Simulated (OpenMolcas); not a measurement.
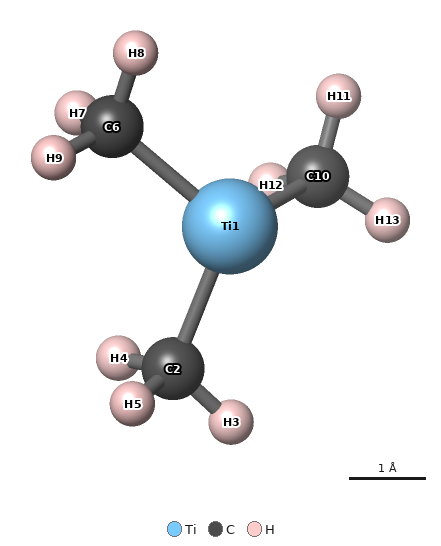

Fig. 1: The input geometry (ball-and-stick view, seen at a tilt; atoms are numbered from 1 in the order of the input). Sticks mark near contacts. Bond lengths as drawn: C–H 1.10 to 1.11 Å and C–Ti 2.07 Å.

Single-point calculation, with input and output: C3H9Ti (part 1 of 4)

- system: C3H9Ti, multiplicity 2
- method: HF/ANO-RCC-MB, ROHF, DKH2 (OpenMolcas 26.06)

The geometry comes from this level: GFN2-xTB.

Input file
```
* C3H9Ti Hartree-Fock

&GATEWAY
  Coord
  13
  angstrom
  Ti      -0.002370      -0.007390      -0.740000
  C        1.958460      -0.017060      -0.067830
  H        2.474680      -0.972290      -0.247570
  H        1.904760       0.134200       1.030220
  H        2.581130       0.788990      -0.485260
  C       -0.964380       1.705300      -0.078350
  H       -1.121860       1.565990       1.011680
  H       -1.949480       1.879590      -0.538620
  H       -0.360090       2.615850      -0.214360
  C       -0.994440      -1.690000      -0.045450
  H       -2.082100      -1.650530      -0.212730
  H       -0.823560      -1.714670       1.051070
  H       -0.620740      -2.637980      -0.462800
  Basis = ANO-RCC-MB
  Group = NoSym

&SEWARD

&SCF
  UHF
  Spin = 2
  PrOrbitals = 1 1

&RASSCF
  FileOrb = $Project.UnaOrb
  Spin = 2
  Nactel = 1 0 0
  Inactive = 24
  Ras2 = 1
  OutOrbitals = Canonical
  OrbListing = Nothing
```

Run on 1 thread of Arm Neoverse V1, 24 GiB of memory available, shared host.

Launched with:
```bash
export MOLCAS_MEM=1860
pymolcas step1.input > step1.log
```

Output
```
--- Start Module: gateway ---

                                              &GATEWAY

                       available to each process: 1.9 GB of memory, 1 thread

++    Symmetry information:
      ---------------------

                    Character Table for C1

                             E
                    a        1  x, y, xy, Rz, z, xz, Ry, yz, Rx, I
--

++    Basis set information:
      ----------------------

      Basis set label: TI.ANO-RCC...4S3P1D.

      Electronic valence basis set:
      ------------------
      Associated Effective Charge  22.000000 au
      Associated Actual Charge     22.000000 au
      Nuclear Model: Point charge

      Shell  nPrim  nBasis  Cartesian Spherical Contaminant
         s      21       4        X
         p      15       3        X
         d      10       1                 X

      Basis set label: C.ANO-RCC...2S1P.

      Electronic valence basis set:
      ------------------
      Associated Effective Charge   6.000000 au
      Associated Actual Charge      6.000000 au
      Nuclear Model: Point charge

      Shell  nPrim  nBasis  Cartesian Spherical Contaminant
         s      14       2        X
         p       9       1        X

      Basis set label: H.ANO-RCC...1S.

      Electronic valence basis set:
      ------------------
      Associated Effective Charge   1.000000 au
      Associated Actual Charge      1.000000 au
      Nuclear Model: Point charge

      Shell  nPrim  nBasis  Cartesian Spherical Contaminant
         s       8       1        X

      Basis set label: C.ANO-RCC...2S1P.

      Electronic valence basis set:
      ------------------
      Associated Effective Charge   6.000000 au
      Associated Actual Charge      6.000000 au
      Nuclear Model: Point charge

      Shell  nPrim  nBasis  Cartesian Spherical Contaminant
         s      14       2        X
         p       9       1        X

      Basis set label: H.ANO-RCC...1S.

      Electronic valence basis set:
      ------------------
      Associated Effective Charge   1.000000 au
      Associated Actual Charge      1.000000 au
      Nuclear Model: Point charge

      Shell  nPrim  nBasis  Cartesian Spherical Contaminant
         s       8       1        X

      Basis set label: C.ANO-RCC...2S1P.

      Electronic valence basis set:
      ------------------
      Associated Effective Charge   6.000000 au
      Associated Actual Charge      6.000000 au
      Nuclear Model: Point charge

      Shell  nPrim  nBasis  Cartesian Spherical Contaminant
         s      14       2        X
         p       9       1        X

      Basis set label: H.ANO-RCC...1S.

      Electronic valence basis set:
      ------------------
      Associated Effective Charge   1.000000 au
      Associated Actual Charge      1.000000 au
      Nuclear Model: Point charge

      Shell  nPrim  nBasis  Cartesian Spherical Contaminant
         s       8       1        X
--

++    Molecular structure info:
      -------------------------

                    ************************************************
                    **** Cartesian Coordinates / bohr, angstrom ****
                    ************************************************

     Center  Label                x              y              z                     x              y              z
        1      TI1             -0.004479      -0.013965      -1.398397             -0.002370      -0.007390      -0.740000
        2      C2               3.700953      -0.032239      -0.128180              1.958460      -0.017060      -0.067830
        3      H3               4.676467      -1.837362      -0.467839              2.474680      -0.972290      -0.247570
        4      H4               3.599475       0.253601       1.946834              1.904760       0.134200       1.030220
        5      H5               4.877629       1.490975      -0.917008              2.581130       0.788990      -0.485260
        6      C6              -1.822414       3.222550      -0.148060             -0.964380       1.705300      -0.078350
        7      H7              -2.120008       2.959292       1.911798             -1.121860       1.565990       1.011680
        8      H8              -3.683983       3.551910      -1.017844             -1.949480       1.879590      -0.538620
        9      H9              -0.680471       4.943240      -0.405082             -0.360090       2.615850      -0.214360
       10      C10             -1.879219      -3.193637      -0.085888             -0.994440      -1.690000      -0.045450
       11      H11             -3.934599      -3.119050      -0.402001             -2.082100      -1.650530      -0.212730
       12      H12             -1.556303      -3.240257       1.986234             -0.823560      -1.714670       1.051070
       13      H13             -1.173029      -4.985060      -0.874565             -0.620740      -2.637980      -0.462800

                    ***************************************
                    *    InterNuclear Distances / bohr    *
                    ***************************************

               1 TI1           2 C2            3 H3            4 H4            5 H5            6 C6
    1 TI1      0.000000
    2 C2       3.917143        0.000000
    3 H3       5.109009        2.079776        0.000000
    4 H4       4.924494        2.097066        3.370858        0.000000
    5 H5       5.131428        2.080143        3.364527        3.371404        0.000000
    6 C6       3.917048        6.411055        8.242598        6.526876        6.962773        0.000000
    7 H7       4.926776        6.855243        8.652320        6.327280        7.689280        2.097828
    8 H8       5.138000        8.256810        9.962123        8.527422        8.806749        2.080972
    9 H9       5.100738        6.635431        8.641603        6.770684        6.562978        2.081074
   10 C10      3.917607        6.413622        6.705401        6.784652        8.263858        6.416740
   11 H11      5.106878        8.240451        8.706177        8.582195        9.958560        6.688923
   12 H12      4.926748        6.511595        6.843831        6.228213        8.497579        6.811307
   13 H13      5.133390        6.988793        6.655076        7.627624        8.862916        8.265251

               7 H7            8 H8            9 H9           10 C10          11 H11          12 H12
    7 H7       0.000000
    8 H8       3.373428        0.000000
    9 H9       3.372869        3.366357        0.000000
   10 C10      6.473582        7.044723        8.230896        0.000000
   11 H11      6.752233        6.704012        8.694243        2.080883        0.000000
   12 H12      6.225569        7.725610        8.570595        2.097651        3.372633        0.000000
   13 H13      8.471914        8.899735        9.951591        2.080844        3.366241        3.372745

              13 H13
   13 H13      0.000000

                    *******************************************
                    *    InterNuclear Distances / angstrom    *
                    *******************************************

               1 TI1           2 C2            3 H3            4 H4            5 H5            6 C6
    1 TI1      0.000000
    2 C2       2.072863        0.000000
    3 H3       2.703571        1.100570        0.000000
    4 H4       2.605930        1.109719        1.783781        0.000000
    5 H5       2.715435        1.100764        1.780431        1.784070        0.000000
    6 C6       2.072812        3.392584        4.361795        3.453874        3.684541        0.000000
    7 H7       2.607137        3.627638        4.578611        3.348253        4.068992        1.110123
    8 H8       2.718912        4.369316        5.271728        4.512517        4.660331        1.101203
    9 H9       2.699194        3.511319        4.572939        3.582892        3.472978        1.101257
   10 C10      2.073109        3.393943        3.548345        3.590283        4.373045        3.395592
   11 H11      2.702443        4.360659        4.607111        4.541502        5.269843        3.539626
   12 H12      2.607123        3.445788        3.621599        3.295828        4.496725        3.604388
   13 H13      2.716473        3.698310        3.521714        4.036365        4.690053        4.373782

               7 H7            8 H8            9 H9           10 C10          11 H11          12 H12
    7 H7       0.000000
    8 H8       1.785141        0.000000
    9 H9       1.784846        1.781399        0.000000
   10 C10      3.425672        3.727907        4.355603        0.000000
   11 H11      3.573128        3.547610        4.600796        1.101156        0.000000
   12 H12      3.294429        4.088217        4.535363        1.110029        1.784721        0.000000
   13 H13      4.483144        4.709537        5.266155        1.101135        1.781338        1.784780

              13 H13
   13 H13      0.000000

                    **************************************
                    *    Valence Bond Angles / degree    *
                    **************************************
                          Atom centers                 Phi
                      3 H3       2 C2       4 H4       107.61
                      3 H3       2 C2       5 H5       107.96
                      4 H4       2 C2       5 H5       107.63
                      7 H7       6 C6       8 H8       107.66
                      7 H7       6 C6       9 H9       107.63
                      8 H8       6 C6       9 H9       107.96
                     11 H11     10 C10     12 H12      107.63
                     11 H11     10 C10     13 H13      107.97
                     12 H12     10 C10     13 H13      107.64
--

            Nuclear Potential Energy            204.15509119 au

--- Stop Module: gateway /rc=_RC_ALL_IS_WELL_ ---

--- Start Module: seward ---

                                              &SEWARD

                       available to each process: 1.9 GB of memory, 1 thread

               SEWARD will generate:
                  Multipole Moment integrals up to order  2
                  Kinetic Energy integrals
                  Nuclear Attraction integrals (point charge)
                  One-Electron Hamiltonian integrals
                  Velocity integrals
                  Relativistic Douglas-Kroll-Hess integrals:
                    - Parametrization         : EXP
                    - DKH order of Hamiltonian: 2
                    - DKH order of Properties : 0
                         - multipole moment operators
                         - electric potential operators
                         - contact operators
                  Orbital angular momentum around ( -0.0023  -0.0074  -0.7485 )
                  Velocity quadrupole around ( -0.0023  -0.0074  -0.7485 )
                  Atomic mean-field integrals
                  Two-Electron Repulsion integrals

                   Integrals are discarded if absolute value <: 1.00E-14
                   Integral cutoff threshold is set to       <: 1.00E-16

            Nuclear Potential Energy            204.15509119 au

      Basis set specifications :
      Symmetry species         a
      Basis functions           42

--- Stop Module: seward /rc=_RC_ALL_IS_WELL_ ---
--- Module seward spent 5 seconds ---

--- Start Module: scf ---

                                                &SCF

                       available to each process: 1.9 GB of memory, 1 thread

++    Input section:
      --------------

      Header of the integral files:

      Cartesian coordinates in angstrom:
      -----------------------------------------------------
      No.  Label        X            Y            Z
      -----------------------------------------------------
       1   TI1       -0.00237000  -0.00739000  -0.74000000
       2   C2         1.95846000  -0.01706000  -0.06783000
       3   H3         2.47468000  -0.97229000  -0.24757000
       4   H4         1.90476000   0.13420000   1.03022000
       5   H5         2.58113000   0.78899000  -0.48526000
       6   C6        -0.96438000   1.70530000  -0.07835000
       7   H7        -1.12186000   1.56599000   1.01168000
       8   H8        -1.94948000   1.87959000  -0.53862000
       9   H9        -0.36009000   2.61585000  -0.21436000
      10   C10       -0.99444000  -1.69000000  -0.04545000
      11   H11       -2.08210000  -1.65053000  -0.21273000
      12   H12       -0.82356000  -1.71467000   1.05107000
      13   H13       -0.62074000  -2.63798000  -0.46280000
      -----------------------------------------------------
      Nuclear repulsion energy =  204.15509119
--

++    Orbital specifications:
      -----------------------

      Symmetry species               1
                                     a
      Frozen orbitals                0
      Occupied orbitals alpha       25
      Occupied orbitals beta        24
      Secondary orbitals alpha      17
      Secondary orbitals beta       18
      Deleted orbitals               0
      Total number of orbitals      42
      Number of basis functions     42
--

      Molecular charge                           0.000

++    Optimization specifications:
      ----------------------------

      SCF Algorithm: Conventional USCF
      D(i)-D(i-1) density differences are used
      Number of density matrices in core                 5
      Maximum number of NDDO SCF iterations            400
      Maximum number of HF SCF iterations              400
      Threshold for SCF energy change             1.00E-09
      Threshold for density matrix                1.00E-04
      Threshold for Fock matrix                   1.50E-04
      Threshold for linear dependence             1.00E-09
      Threshold at which DIIS is turned on        1.50E-01
      Maximum depth in the DIIS procedure                5
      Maximum depth in the BFGS Hessian update          30
      Threshold at which QNR/C2DIIS is turned on  7.50E-02
      Threshold for Norm(delta) (QNR/C2DIIS)      1.00E-03
      All orbitals punched on: UHFORB
--

      Input vectors read from INPORB
      Orbital file label: *Guess orbitals

++ Convergence information
                               UHF SCF        iterations: Energy and convergence statistics
```

Time and hardware: the OpenMolcas run behind this (13 atoms in its input) took 9.6 s (wall time) on one thread of Arm Neoverse V1. The machine was shared with other jobs.
